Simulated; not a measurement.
# States layer by layer in Sc/Au(110)

The density of states of Sc/Au(110), projected onto the atoms of each layer (PBE, 4 × 5 k-points in the plane). Symbols along the top name the layers, the dashed line is the Fermi level. The brightest or darkest 1 % of values share one colour.

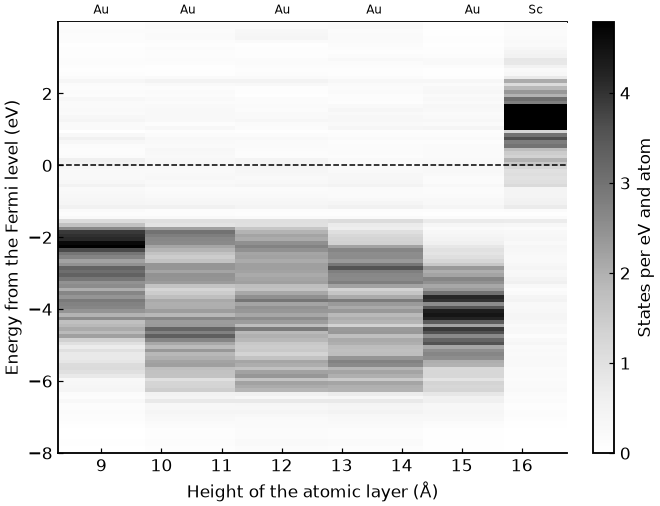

Within 1 eV of the Fermi level the Sc layer at 16.2 Å has the most states, 1.52 per eV and atom, and the Au layer at 15.2 Å the fewest, 0.20. There is one Sc atom to 23.5 Å² of surface. Sc sits on the upper face alone, in hollows; whether it would rather sit elsewhere isn't told here. The lower face is bare. Spin–orbit coupling is left out.

Values given without a source come from calculations.

Measured cost: 13 min on 4 threads of Arm Neoverse V1, shared host (relaxation of atoms and DOS, PBE, ScAu10, 22 atoms, k-mesh 4×5×1, cutoff 420 eV).
